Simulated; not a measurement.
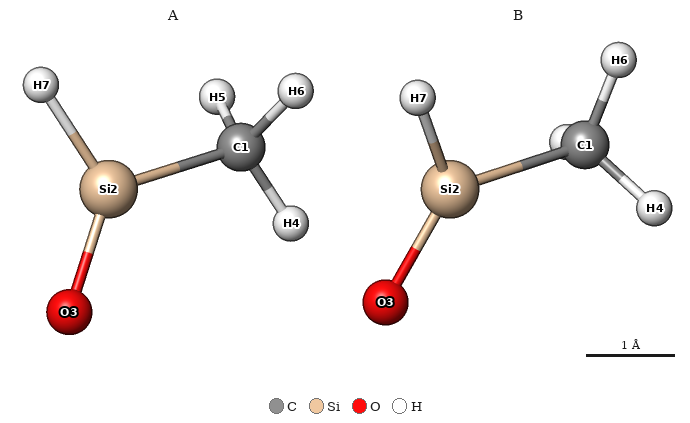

Two geometries of CH4OSi, drawn at one scale. One is the start of a relaxation, the other its converged end. A ball-and-stick model, seen at a tilt.

Computed with an electronic-structure code, RKS PBE0-D4/def2-TZVP. (force threshold 0.005 eV/Å; at most 200 steps)

### Which geometry has the lower energy?

Structure A is the relaxed one. After 21 accepted moves (24 points after the start) the energy has fallen by 0.059 eV. The largest force component goes from 1.2 to 0.0029 eV/Å. The line search rejected the trial steps at points 7, 12, 15 of the run, counted from 0. H7 moves most after the best rigid fit: 0.67 Å. By element the largest moves are H 0.67 Å, O 0.59 Å, Si 0.05 Å, C 0.03 Å. Among the contacts that change: C1–Si2 1.893 → 1.848 Å, Si2–H7 1.457 → 1.489 Å, Si2–O3 1.507 → 1.517 Å. Bond angles that change, for instance: Si2–C1–H6 113.3° → 109.8°, H4–C1–H5 106.7° → 109.4°, O3–Si2–H7 124.9° → 122.2°. Among other motions, groups turn about C1–Si2 by about 60°. Cost: 17 s on 2 threads of AMD EPYC 9R45 96-Core, on a shared host.
